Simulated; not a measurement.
# Layer-resolved density of states of Se/Al(110)

The density of states of Se/Al(110), projected onto the atoms of each layer (RPBE, 4 × 5 k-points in the plane). Symbols along the top name the layers, the dashed line is the Fermi level. The brightest or darkest 1 % of values share one colour.

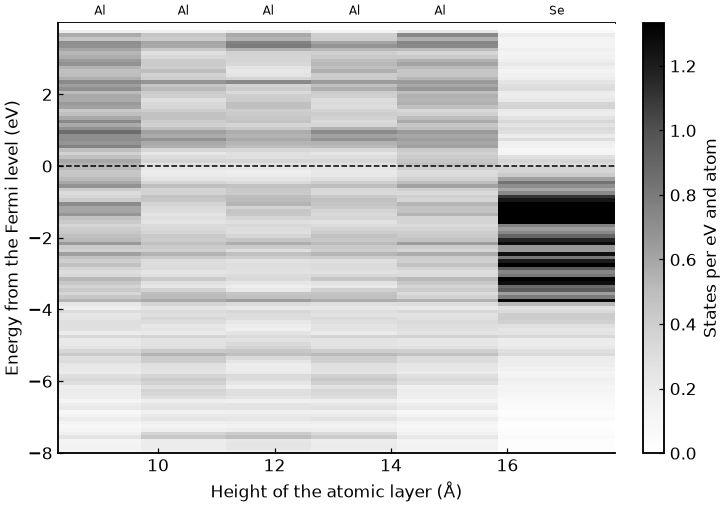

The filled Se states in this window gather around −1.2 eV: 40 % of them lie within 0.75 eV of it. Within 1 eV of the Fermi level the Al layer at 9.0 Å has the most states, 0.54 per eV and atom, and the Al layers at 10.4, 11.9 and 13.4 Å the fewest, 0.39. There is one Se atom to 46.4 Å² of surface. Se sits on the upper face alone. The lower face is bare.

Unless a measurement is named, the values are calculated.

Run time: 2.4 min on 4 threads of Arm Neoverse V2, shared host (relaxation of atoms and DOS, RPBE, Al20Se, 21 atoms, k-mesh 4×5×1, cutoff 420 eV).
